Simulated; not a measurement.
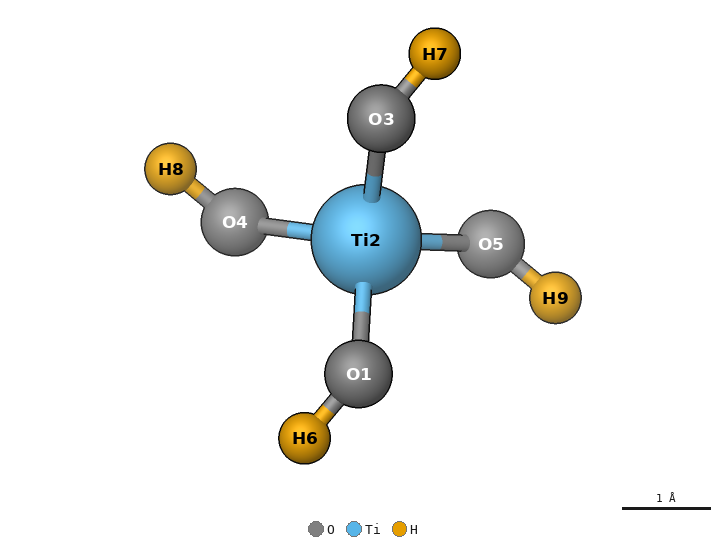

The species is neutral and a spin singlet. Computed geometry: PBE0-D4/def2-TZVP optimisation.

Give these bond angles: O1–Ti2–O3, Ti2–O1–H6.

```json
{"angle": "O1–Ti2–O3", "degrees": "108.5"}
{"angle": "Ti2–O1–H6", "degrees": "129.5"}
```

The PBE0-D4/def2-TZVP relaxation behind this (9 atoms in its input) took 21 s of wall time on 4 threads of Arm Neoverse V2. The host was shared with other jobs. The program was a development build.
